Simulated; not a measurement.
# 1T-SbSI bilayer from above and from the side

1T-SbSI bilayer; a = 4.022 Å in the plane. Cell and atoms were relaxed with PBE with D3(BJ) dispersion.

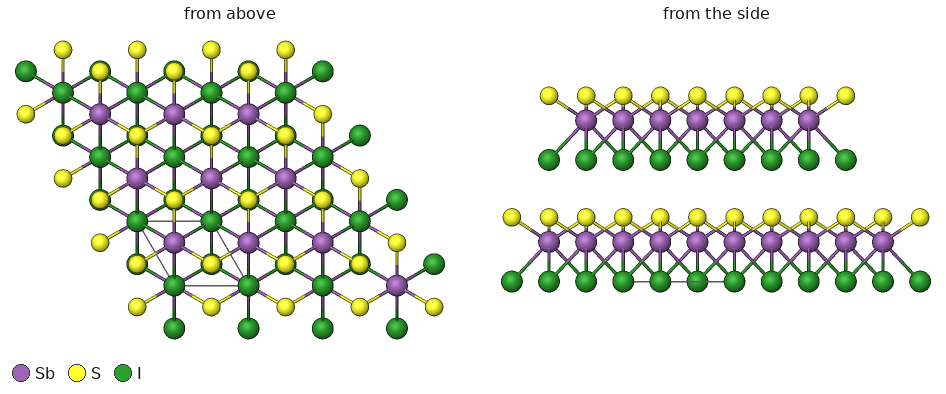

Two layers lie on one another. The gap between them, from the highest nuclei of one to the lowest of the next, measures 3.11 Å, and no bonds cross it. The closest atoms on its two sides are 3.88 Å apart. Around each Sb lie three S and three I, at the corners of a distorted octahedron, 2.68–3.16 Å away. Seen from above, the upper and lower neighbours of Sb show at different places, turned by about 60°, which tells the octahedron from a prism.

Run time: 2 min on 4 threads of Intel Xeon Platinum 8259CL at 2.50GHz (Skylake/Cascade Lake), shared host (cell relaxation, PBE-D3(BJ), SbSI, 6 atoms, k-mesh 12×12×1, cutoff 420 eV).
